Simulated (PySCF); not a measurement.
# CH$_{5}$F$_{2}$N: interaction-energy calculation

System: CH$_{5}$F$_{2}$N.
Method: wB97M-D3(BJ)/def2-TZVPD interaction energy, counterpoise and uncorrected, gas phase (PySCF 2.14.0).

The geometry comes from this level: PBE0-D3(BJ)/def2-SVPD.

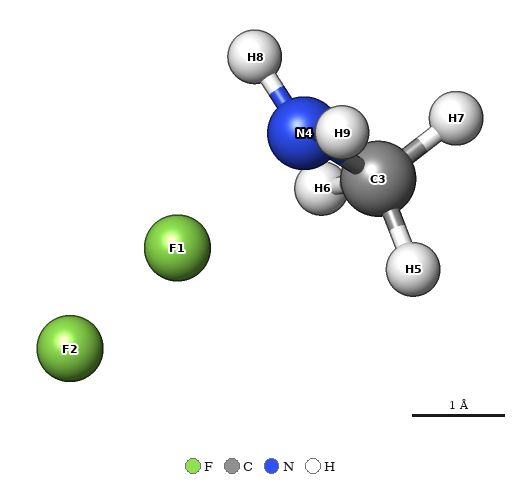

Fig. 1: The input geometry (ball-and-stick view, seen at a tilt; atoms are numbered from 1 in the order of the input). Sticks are drawn by distance; a stretched bond gets none, so the picture shows separate pieces. Bond lengths as drawn: C–H 1.10 Å, C–N 1.44 Å and H–N 1.01 Å.

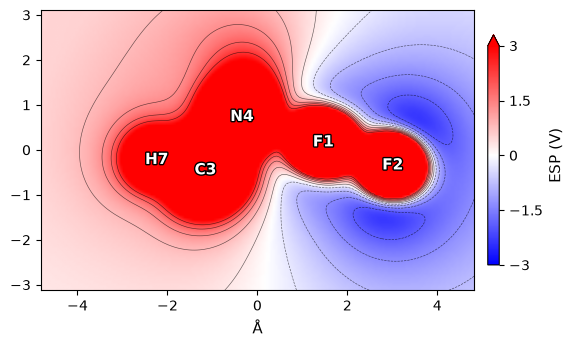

Fig. 2: Electrostatic potential on the plane of atoms N4, C3 and H7.

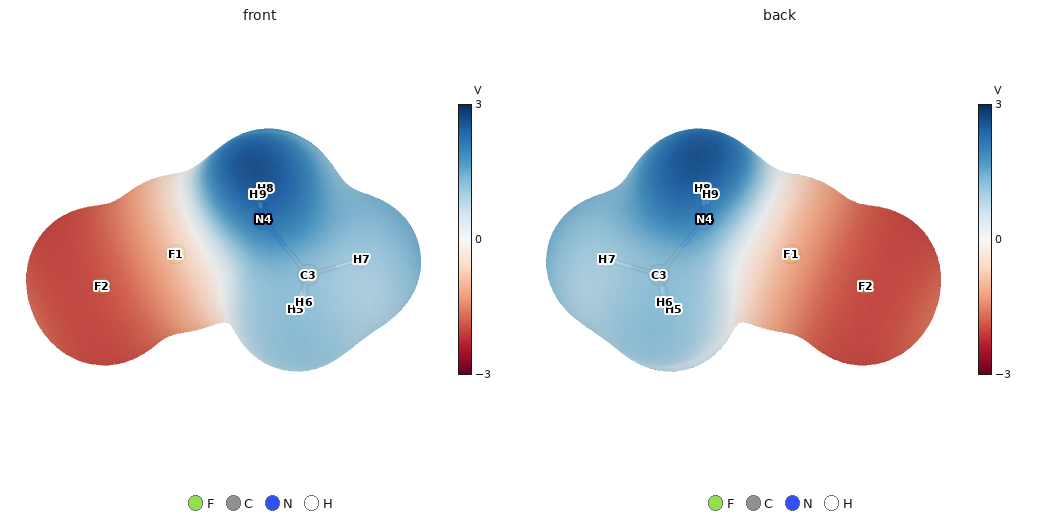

Fig. 3: The molecular electrostatic potential painted on the density surface at 0.002 e/bohr³, seen face on and from behind; the colour scale runs from red (negative) to blue (positive). A positive charge is drawn to the negative regions and a negative charge to the positive ones. Its dipole moment is 6.28 D.

The input and output of the run follow.

Input file
```
{"job": {"kind": "inter", "xc": "wB97M-D3(BJ)", "basis": "def2-TZVPD", "pairs": false}, "charge": 0, "multiplicity": 1, "parts": [{"atoms": "0-1", "charge": 0, "multiplicity": 1}, {"atoms": "2-8", "charge": 0, "multiplicity": 1}]}
F      0.750769    -0.628641     0.227828
F     -0.587166     0.288932     0.116993
C      2.253986    -2.616331    -0.788959
N      2.290873    -1.718128     0.333582
H      1.325303    -3.198180    -0.751084
H      2.251885    -2.031589    -1.716530
H      3.111556    -3.310295    -0.804315
H      3.018614    -1.014526     0.332075
H      2.152994    -2.123481     1.250975
```

The first line tells a small driver script what to run in PySCF; the rest is the geometry in Å.

Command:
```bash
OMP_NUM_THREADS=1 python <driver script> task.json out
```

The program's output
```
part 1, own basis, geometry of the cluster
coarse grid: 10600 points
cycle   1  E = -199.5908987932  dE = -2.097e-01  |g| = 2.520e-01  |ddm| = 9.843e-01
cycle   2  E = -199.5986029758  dE = -7.704e-03  |g| = 1.215e-01  |ddm| = 1.230e-01
cycle   3  E = -199.6003064322  dE = -1.703e-03  |g| = 1.813e-02  |ddm| = 4.303e-02
cycle   4  E = -199.6003479692  dE = -4.154e-05  |g| = 6.127e-03  |ddm| = 8.947e-03
cycle   5  E = -199.6003531488  dE = -5.180e-06  |g| = 6.188e-04  |ddm| = 2.584e-03
final grid: 23208 points
cycle   6  E = -199.6003393721  dE = -9.781e-08  |g| = 1.352e-04  |ddm| = 5.131e-04
cycle   7  E = -199.6003393789  dE = -6.742e-09  |g| = 6.323e-05  |ddm| = 1.300e-04
cycle   8  E = -199.6003393794  dE = -5.894e-10  |g| = 1.175e-05  |ddm| = 2.923e-05
converged SCF energy = -199.6003393794

part 2, own basis, geometry of the cluster
coarse grid: 22664 points
cycle   1  E = -95.8914095657  dE =  3.254e-02  |g| = 2.662e-01  |ddm| = 1.749e+00
cycle   2  E = -95.8983101392  dE = -6.901e-03  |g| = 2.347e-01  |ddm| = 6.940e-01
[... 40 cycles left out ...]
cycle   2  E = -199.6004593804  dE = -1.123e-06  |g| = 2.470e-04  |ddm| = 3.829e-02
cycle   3  E = -199.6004594038  dE = -2.336e-08  |g| = 1.591e-04  |ddm| = 4.906e-03
cycle   4  E = -199.6004594069  dE = -3.095e-09  |g| = 7.299e-05  |ddm| = 1.050e-04
cycle   5  E = -199.6004594077  dE = -8.329e-10  |g| = 8.234e-06  |ddm| = 6.584e-05
converged SCF energy = -199.6004594077

part 2 in the basis of the cluster
final grid: 72272 points
cycle   1  E = -95.9089940553  dE = -2.411e-04  |g| = 3.434e-03  |ddm| = 9.361e-01
cycle   2  E = -95.9090026934  dE = -8.638e-06  |g| = 7.833e-04  |ddm| = 1.470e-01
cycle   3  E = -95.9090032418  dE = -5.484e-07  |g| = 5.094e-04  |ddm| = 3.281e-02
cycle   4  E = -95.9090032999  dE = -5.806e-08  |g| = 6.525e-05  |ddm| = 1.894e-03
cycle   5  E = -95.9090033056  dE = -5.667e-09  |g| = 1.702e-05  |ddm| = 8.966e-04
cycle   6  E = -95.9090033058  dE = -1.987e-10  |g| = 8.111e-06  |ddm| = 9.587e-05
converged SCF energy = -95.9090033058

Interaction energy (kcal/mol)
  counterpoise      -16.928
  uncorrected       -17.161
  dispersion part    -0.956
  deformation        19.731
  binding             2.803

Decomposition of the uncorrected value (kcal/mol)
  electrostatic     -38.804
  Pauli              76.542
  orbital           -53.943
  dispersion         -0.956

Charge of each part in the cluster: -0.284 0.284
```

Summary

| quantity | value |
| --- | --- |
| outcome | converged |
| total energy | −295.541699 hartree |
| interaction energy, counterpoise-corrected | −16.93 kcal/mol |
| HOMO | −9.96 eV |
| LUMO | −0.88 eV |
| dipole moment | 6.28 D |
| hardware | 1 CPU thread, shared host |
| wall time | 67 s |
| peak memory | 0.61 GiB |

Hardware used: one thread of Arm Neoverse N1. The machine was shared with other jobs.
